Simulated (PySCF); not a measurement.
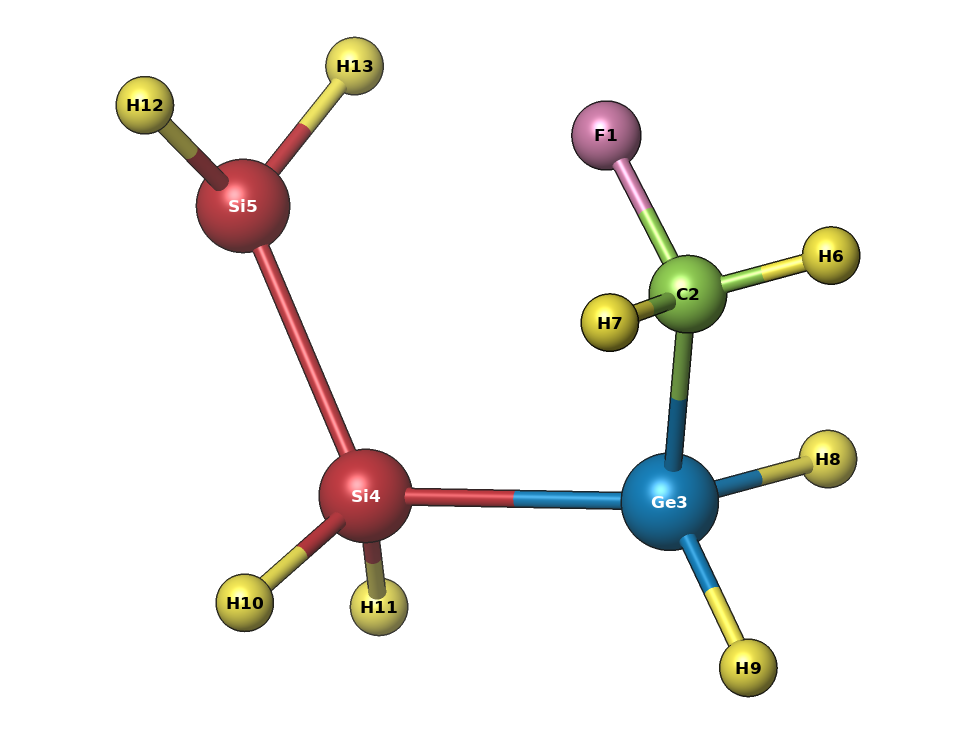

Charge 0, doublet. The geometry was computed by an optimisation with GFN2-xTB. No frequency run is at hand to confirm it as a minimum. Properties computed with UKS B3LYP, def2-TZVP-core on Ge, pcH-1 on C F H Si, non-relativistic (PySCF 2.14.0).

Give the isotropic hyperfine couplings (Fermi-contact term alone) of F1, C2, Si4, Si5, H6, H7, H8, H9, H10, H11, H12, H13.

```
atom  isotope  a_iso (MHz)
  F1      19F         62.2
  C2      13C         −1.7
 Si4     29Si        −18.7
 Si5     29Si       −310.6
  H6       1H          3.2
  H7       1H          0.0
  H8       1H          1.5
  H9       1H         25.0
 H10       1H         −2.4
 H11       1H         15.3
 H12       1H         −0.6
 H13       1H         −1.0
```

The geometry is semi-empirical. Around Ge, Si such bond lengths and angles can be off by a tenth of an ångström or more and by several degrees, and values that hang on the shape move with them.

Run time: the PySCF run behind this (13 atoms in its input) took 2.9 min on one thread of Arm Neoverse V1, with a peak memory of 1.2 GiB. The host was shared, so the time is rough.
